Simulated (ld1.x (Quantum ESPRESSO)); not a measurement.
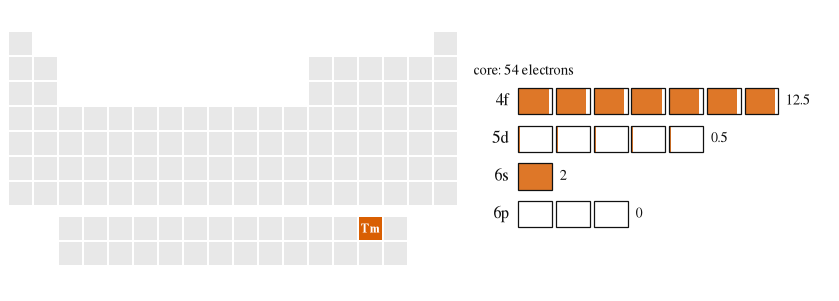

Left, the place of thulium in the periodic table; right, the valence shells of the reference configuration: a box for each of the 2l + 1 orbitals, shaded by the share of the shell that is filled, with the electron count at the right.

## Pseudopotential generation: Tm (part 1 of 2)

- system: thulium (Tm, Z = 69), core [Xe], reference valence 4f12.5 5d0.5 6s2 6p0, valence charge 15.
- method: RRKJ potential, revPBE, scalar-relativistic, made with ld1.x (Quantum ESPRESSO) 7.5

### Input file
```
 &input
   title='Tm', zed=69., rel=1, dft='REVPBE', iswitch=3,
   config='[Xe] 4f12.5 5d0.5 6s2 6p0',
   nld=4, rlderiv=3.50, eminld=-2.0, emaxld=5.0, deld=0.02
 /
 &inputp
   pseudotype=2, tm=.false., rho0=0.001, lloc=0,
   nlcc=.false.,
   file_pseudopw='Tm.UPF', file_wfcaegen='ae.wfc', file_wfcncgen='nc.wfc', file_beta='beta', file_chi='chi'
 /
4
6P  2  1   0.00   0.00  3.24  3.24  0.0
5D  3  2   0.50   0.00  3.14  3.14  0.0
4F  4  3  12.50   0.00  0.60  0.60  0.0
6S  1  0   2.00   0.00  2.94  2.94  0.0
 &test
   configts(1)='4f12.5 5d0.5 6s2 6p0'
 /
```

### Input of the test run
```
 &input
   title='Tm', zed=69., rel=1, dft='REVPBE', iswitch=2,
   config='[Xe] 4f12.5 5d0.5 6s2 6p0'
 /
 &test
   file_pseudo='Tm.UPF', nconf=8,
   configts(1)='4f12.5 5d0.5 6s2 6p0',
   configts(2)='4f13 5d0 6s2 6p0',
   configts(3)='4f13 5d0 6s1 6p0',
   configts(4)='4f13 5d0 6s0 6p0',
   configts(5)='4f13 5d1 6s0 6p0',
   configts(6)='4f11 5d0 6s0 6p0',
   configts(7)='4f14 5d0 6s0 6p0',
   configts(8)='4f12 5d1 6s1 6p0'
 /
```

Hardware: 1 CPU thread, shared host.

Launched with:
```bash
ld1.x < Tm.in > Tm.out
```

### The program's output
```
     Program LD1 v.7.5
     --------------------------- All-electron run ----------------------------

     Tm
     scalar relativistic calculation

     atomic number is 69.00
     dft =REVPBE   lsd =0 sic =0 latt =0  beta=0.20 tr2=1.0E-14
     Exchange-correlation= REVPBE
                           (   1   4   4   4   0   0   0)
     mesh =1269 r(mesh) = 101.07810 a.u. xmin = -7.00 dx = 0.01250
     1 Ry =  13.60569312 eV, c = 137.03599908

     n l     nl                  e(Ry)          e(Ha)          e(eV)
     1 0     1S 1( 2.00)     -4358.2329     -2179.1165    -59296.7794
     2 0     2S 1( 2.00)      -735.5182      -367.7591    -10007.2346
     2 1     2P 1( 6.00)      -649.3416      -324.6708     -8834.7432
     3 0     3S 1( 2.00)      -165.5332       -82.7666     -2252.1942
     3 1     3P 1( 6.00)      -139.4445       -69.7223     -1897.2396
     4 0     4S 1( 2.00)       -32.8324       -16.4162      -446.7080
     4 1     4P 1( 6.00)       -24.2586       -12.1293      -330.0555
     3 2     3D 1(10.00)      -107.2732       -53.6366     -1459.5259
     5 0     5S 1( 2.00)        -4.0863        -2.0431       -55.5966
     5 1     5P 1( 6.00)        -2.1118        -1.0559       -28.7322
     4 2     4D 1(10.00)       -12.8798        -6.4399      -175.2391
     4 3     4F 1(12.50)        -0.4605        -0.2303        -6.2657
     5 2     5D 1( 0.50)        -0.1006        -0.0503        -1.3683
     6 0     6S 1( 2.00)        -0.3085        -0.1543        -4.1980
     6 1     6P 1( 0.00)        -0.0929        -0.0464        -1.2638

     final scf error:  2.3E-15 reached in  41 iterations

     Etot =  -27135.459090 Ry,  -13567.729545 Ha, -369196.729137 eV

     Ekin =   29499.083579 Ry,   14749.541790 Ha,  401355.478589 eV
     Encl =  -66682.999010 Ry,  -33341.499505 Ha, -907268.421055 eV
     Eh   =   10619.008807 Ry,    5309.504404 Ha,  144478.975100 eV
     Exc  =    -570.552467 Ry,    -285.276233 Ha,   -7762.761771 eV

     normalization and overlap integrals

     s(1S/1S) =  1.000000  <r> =   0.0200  <r2> =    0.0005  r(max) =   0.0126
     s(2S/2S) =  1.000000  <r> =   0.0849  <r2> =    0.0085  r(max) =   0.0718
     s(2P/2P) =  1.000000  <r> =   0.0754  <r2> =    0.0069  r(max) =   0.0588
     s(3S/3S) =  1.000000  <r> =   0.2209  <r2> =    0.0558  r(max) =   0.2026
     s(3P/3P) =  1.000000  <r> =   0.2203  <r2> =    0.0562  r(max) =   0.2001
     s(4S/4S) =  1.000000  <r> =   0.4976  <r2> =    0.2796  r(max) =   0.4623
     s(4P/4P) =  1.000000  <r> =   0.5281  <r2> =    0.3174  r(max) =   0.4860
     s(3D/3D) =  1.000000  <r> =   0.1999  <r2> =    0.0469  r(max) =   0.1638
     s(5S/5S) =  1.000000  <r> =   1.2221  <r2> =    1.6828  r(max) =   1.0815
     s(5P/5P) =  1.000000  <r> =   1.4543  <r2> =    2.4127  r(max) =   1.2410
     s(4D/4D) =  1.000000  <r> =   0.5709  <r2> =    0.3784  r(max) =   0.4983
     s(4F/4F) =  1.000000  <r> =   0.7812  <r2> =    0.8300  r(max) =   0.4921
     s(5D/5D) =  1.000000  <r> =   3.2450  <r2> =   13.7598  r(max) =   1.9462
     s(6S/6S) =  1.000000  <r> =   3.8563  <r2> =   16.9811  r(max) =   3.2492
     s(6P/6P) =  1.000000  <r> =   5.7252  <r2> =   38.2850  r(max) =   4.4969

     ------------------------ End of All-electron run ------------------------

     --------------------- Generating NC pseudopotential ---------------------

      Generating local pot.: lloc=0, matching radius rcloc =   2.9400

      Wfc   6P  rcut= 3.209  Estimated cut-off energy=       16.32 Ry
      This function has    0 nodes for 0 < r <    3.209

      Wfc   5D  rcut= 3.130  Estimated cut-off energy=       23.70 Ry
      This function has    0 nodes for 0 < r <    3.130

      Wfc   4F  rcut= 0.601  Estimated cut-off energy=      810.24 Ry
      This function has    0 nodes for 0 < r <    0.601

     ------------------- End of pseudopotential generation -------------------

     --------------------------- All-electron run ----------------------------

     Tm
     scalar relativistic calculation

     atomic number is 69.00
     dft =REVPBE   lsd =0 sic =0 latt =0  beta=0.20 tr2=1.0E-14
     Exchange-correlation= REVPBE
                           (   1   4   4   4   0   0   0)
     mesh =1269 r(mesh) = 101.07810 a.u. xmin = -7.00 dx = 0.01250
     1 Ry =  13.60569312 eV, c = 137.03599908

     n l     nl                  e(Ry)          e(Ha)          e(eV)
     1 0     1S 1( 2.00)     -4358.2329     -2179.1165    -59296.7794
     2 0     2S 1( 2.00)      -735.5182      -367.7591    -10007.2346
     2 1     2P 1( 6.00)      -649.3416      -324.6708     -8834.7432
     3 0     3S 1( 2.00)      -165.5332       -82.7666     -2252.1942
     3 1     3P 1( 6.00)      -139.4445       -69.7223     -1897.2396
     4 0     4S 1( 2.00)       -32.8324       -16.4162      -446.7080
     4 1     4P 1( 6.00)       -24.2586       -12.1293      -330.0555
     3 2     3D 1(10.00)      -107.2732       -53.6366     -1459.5259
     5 0     5S 1( 2.00)        -4.0863        -2.0431       -55.5966
     5 1     5P 1( 6.00)        -2.1118        -1.0559       -28.7322
     4 2     4D 1(10.00)       -12.8798        -6.4399      -175.2391
     4 3     4F 1(12.50)        -0.4605        -0.2303        -6.2657
     5 2     5D 1( 0.50)        -0.1006        -0.0503        -1.3683
     6 0     6S 1( 2.00)        -0.3085        -0.1543        -4.1980
     6 1     6P 1( 0.00)        -0.0929        -0.0464        -1.2638

     final scf error:  2.3E-15 reached in  41 iterations

     Etot =  -27135.459090 Ry,  -13567.729545 Ha, -369196.729137 eV

     Ekin =   29499.083579 Ry,   14749.541790 Ha,  401355.478589 eV
     Encl =  -66682.999010 Ry,  -33341.499505 Ha, -907268.421055 eV
     Eh   =   10619.008807 Ry,    5309.504404 Ha,  144478.975100 eV
     Exc  =    -570.552467 Ry,    -285.276233 Ha,   -7762.761771 eV

     normalization and overlap integrals

     s(1S/1S) =  1.000000  <r> =   0.0200  <r2> =    0.0005  r(max) =   0.0126
     s(2S/2S) =  1.000000  <r> =   0.0849  <r2> =    0.0085  r(max) =   0.0718
     s(2P/2P) =  1.000000  <r> =   0.0754  <r2> =    0.0069  r(max) =   0.0588
     s(3S/3S) =  1.000000  <r> =   0.2209  <r2> =    0.0558  r(max) =   0.2026
     s(3P/3P) =  1.000000  <r> =   0.2203  <r2> =    0.0562  r(max) =   0.2001
     s(4S/4S) =  1.000000  <r> =   0.4976  <r2> =    0.2796  r(max) =   0.4623
     s(4P/4P) =  1.000000  <r> =   0.5281  <r2> =    0.3174  r(max) =   0.4860
     s(3D/3D) =  1.000000  <r> =   0.1999  <r2> =    0.0469  r(max) =   0.1638
     s(5S/5S) =  1.000000  <r> =   1.2221  <r2> =    1.6828  r(max) =   1.0815
     s(5P/5P) =  1.000000  <r> =   1.4543  <r2> =    2.4127  r(max) =   1.2410
     s(4D/4D) =  1.000000  <r> =   0.5709  <r2> =    0.3784  r(max) =   0.4983
     s(4F/4F) =  1.000000  <r> =   0.7812  <r2> =    0.8300  r(max) =   0.4921
     s(5D/5D) =  1.000000  <r> =   3.2450  <r2> =   13.7598  r(max) =   1.9462
     s(6S/6S) =  1.000000  <r> =   3.8563  <r2> =   16.9811  r(max) =   3.2492
     s(6P/6P) =  1.000000  <r> =   5.7252  <r2> =   38.2850  r(max) =   4.4969

     ------------------------ End of All-electron run ------------------------

     Computing logarithmic derivative in   3.48045

       Warning: n=4, l=3 expected 0 nodes, found 1
       Setting wfc to zero for this iteration
       (This warning will only be printed once per wavefunction)

     Computing logarithmic derivative in   3.48045
     Computing the partial wave expansion
       no projector for channel:   0
     R is outside the sphere for l=    1 j= 0.00
     R is outside the sphere for l=    2 j= 0.00
     R is outside the sphere for l=    3 j= 0.00

     ---------------------- Testing the pseudopotential ----------------------

     Tm
     scalar relativistic calculation

     atomic number is 69.00   valence charge is 15.00
     dft =REVPBE   lsd =0 sic =0 latt =0  beta=0.20 tr2=1.0E-14
     mesh =1269 r(mesh) = 101.07810 xmin = -7.00 dx = 0.01250

     n l     nl             e AE (Ry)        e PS (Ry)    De AE-PS (Ry)
     4 3     4F   1(12.50)       -0.46052       -0.46052        0.00000
     3 2     5D   1( 0.50)       -0.10057       -0.10057        0.00000
     1 0     6S   1( 2.00)       -0.30855       -0.30855        0.00000
     2 1     6P   1( 0.00)       -0.09289       -0.09289       -0.00000

     eps = 3.5E-16  iter = 53

     Etot =  -27135.459090 Ry,  -13567.729545 Ha, -369196.729137 eV
     Etotps =  -207.645077 Ry,    -103.822538 Ha,   -2825.155191 eV

     Ekin =     593.262997 Ry,     296.631498 Ha,    8071.754273 eV
     Encl =    -360.338480 Ry,    -180.169240 Ha,   -4902.654780 eV
     Ehrt =     209.445066 Ry,     104.722533 Ha,    2849.645290 eV
     Ecxc =     -27.866605 Ry,     -13.933302 Ha,    -379.144470 eV
     Epseu=    -622.148054 Ry,    -311.074027 Ha,   -8464.755503 eV

     ---------------------- End of pseudopotential test ----------------------
```

### Output of the test run (extracts)
```
     ---------------------- Testing the pseudopotential ----------------------

     Tm
     scalar relativistic calculation

     atomic number is 69.00   valence charge is 15.00
     dft =REVPBE   lsd =0 sic =0 latt =0  beta=0.20 tr2=1.0E-14
     mesh =1269 r(mesh) = 101.07810 xmin = -7.00 dx = 0.01250

     n l     nl             e AE (Ry)        e PS (Ry)    De AE-PS (Ry)
     4 3     4F   1(12.50)       -0.46052       -0.46052        0.00000
     3 2     5D   1( 0.50)       -0.10057       -0.10057        0.00000
     1 0     6S   1( 2.00)       -0.30855       -0.30855        0.00000
     2 1     6P   1( 0.00)       -0.09289       -0.09289       -0.00000

     eps = 1.0E-14  iter = 37

     Etot =  -27135.459090 Ry,  -13567.729545 Ha, -369196.729136 eV
     Etotps =  -207.645076 Ry,    -103.822538 Ha,   -2825.155187 eV

     Ekin =     593.262996 Ry,     296.631498 Ha,    8071.754271 eV
     Encl =    -360.338480 Ry,    -180.169240 Ha,   -4902.654778 eV
     Ehrt =     209.445065 Ry,     104.722533 Ha,    2849.645287 eV
     Ecxc =     -27.866605 Ry,     -13.933302 Ha,    -379.144470 eV
     Epseu=    -622.148054 Ry,    -311.074027 Ha,   -8464.755496 eV

     ---------------------- End of pseudopotential test ----------------------

     ---------------------- Testing the pseudopotential ----------------------

     Tm
     scalar relativistic calculation

     atomic number is 69.00   valence charge is 15.00
     dft =REVPBE   lsd =0 sic =0 latt =0  beta=0.20 tr2=1.0E-14
     mesh =1269 r(mesh) = 101.07810 xmin = -7.00 dx = 0.01250

     n l     nl             e AE (Ry)        e PS (Ry)    De AE-PS (Ry)
     4 3     4F   1(13.00)       -0.22514       -0.00136       -0.22378  !
     3 2     5D   1( 0.00)       -0.05467       -0.05467        0.00000
     1 0     6S   1( 2.00)       -0.28080       -0.00000       -0.28080  !
     2 1     6P   1( 0.00)       -0.08212       -0.08212        0.00000

     eps = 1.2E+00  iter =201

     Etot =  -27135.592681 Ry,  -13567.796341 Ha, -369198.546731 eV
     Etotps =    -5.902897 Ry,      -2.951449 Ha,     -80.313009 eV
     dEtot_ae =      -0.133591 Ry
     dEtot_ps =     201.742179 Ry,   Delta E=    -201.875770 Ry

     Ekin =      52.654770 Ry,      26.327385 Ha,     716.404649 eV
     Encl =     -61.016817 Ry,     -30.508408 Ha,    -830.176083 eV
     Ehrt =       7.046557 Ry,       3.523279 Ha,      95.873293 eV
     Ecxc =      -4.587408 Ry,      -2.293704 Ha,     -62.414867 eV

     ---------------------- End of pseudopotential test ----------------------

     ---------------------- Testing the pseudopotential ----------------------

     Tm
     scalar relativistic calculation

     atomic number is 69.00   valence charge is 15.00
     dft =REVPBE   lsd =0 sic =0 latt =0  beta=0.20 tr2=1.0E-14
     mesh =1269 r(mesh) = 101.07810 xmin = -7.00 dx = 0.01250

     n l     nl             e AE (Ry)        e PS (Ry)    De AE-PS (Ry)
     4 3     4F   1(13.00)       -0.71184       -0.58336       -0.12848  !
     3 2     5D   1( 0.00)       -0.47453       -0.46585       -0.00867  !
     1 0     6S   1( 1.00)       -0.66386       -0.66288       -0.00098
     2 1     6P   1( 0.00)       -0.40008       -0.40338        0.00330

     eps = 7.1E-15  iter = 33

     Etot =  -27135.124702 Ry,  -13567.562351 Ha, -369192.179543 eV
     Etotps =  -207.276762 Ry,    -103.638381 Ha,   -2820.144021 eV
     dEtot_ae =       0.334389 Ry
     dEtot_ps =       0.368314 Ry,   Delta E=      -0.033925 Ry

     Ekin =     603.371173 Ry,     301.685587 Ha,    8209.283026 eV
     Encl =    -356.697284 Ry,    -178.348642 Ha,   -4853.113781 eV
     Ehrt =     207.328424 Ry,     103.664212 Ha,    2820.846916 eV
     Ecxc =     -28.110285 Ry,     -14.055143 Ha,    -382.459918 eV
     Epseu=    -633.168791 Ry,    -316.584395 Ha,   -8614.700264 eV

     ---------------------- End of pseudopotential test ----------------------

     ---------------------- Testing the pseudopotential ----------------------

     Tm
     scalar relativistic calculation

     atomic number is 69.00   valence charge is 15.00
     dft =REVPBE   lsd =0 sic =0 latt =0  beta=0.20 tr2=1.0E-14
     mesh =1269 r(mesh) = 101.07810 xmin = -7.00 dx = 0.01250

     n l     nl             e AE (Ry)        e PS (Ry)    De AE-PS (Ry)
     4 3     4F   1(13.00)       -1.28456       -1.13190       -0.15266  !
     3 2     5D   1( 0.00)       -0.98197       -0.94733       -0.03464  !
     1 0     6S   1( 0.00)       -1.10710       -1.06925       -0.03785  !
     2 1     6P   1( 0.00)       -0.77148       -0.74673       -0.02475  !

     eps = 3.9E-15  iter = 17

     Etot =  -27134.245011 Ry,  -13567.122506 Ha, -369180.210746 eV
     Etotps =  -206.415908 Ry,    -103.207954 Ha,   -2808.431496 eV
     dEtot_ae =       1.214079 Ry
     dEtot_ps =       1.229169 Ry,   Delta E=      -0.015089 Ry

     Ekin =     604.646995 Ry,     302.323497 Ha,    8226.641456 eV
     Encl =    -348.334034 Ry,    -174.167017 Ha,   -4739.325968 eV
     Ehrt =     199.941734 Ry,      99.970867 Ha,    2720.345879 eV
     Ecxc =     -27.900754 Ry,     -13.950377 Ha,    -379.609097 eV
     Epseu=    -634.769849 Ry,    -317.384924 Ha,   -8636.483766 eV

     ---------------------- End of pseudopotential test ----------------------
```

(Continued in part 2.) Outcome of the run: generated; 4f isn't converged at 400 Ry in the Bessel test; ld1.x warns of wrong node counts.

Time and hardware: the run behind this took 3.1 s (wall time) on one thread (processor not recorded).
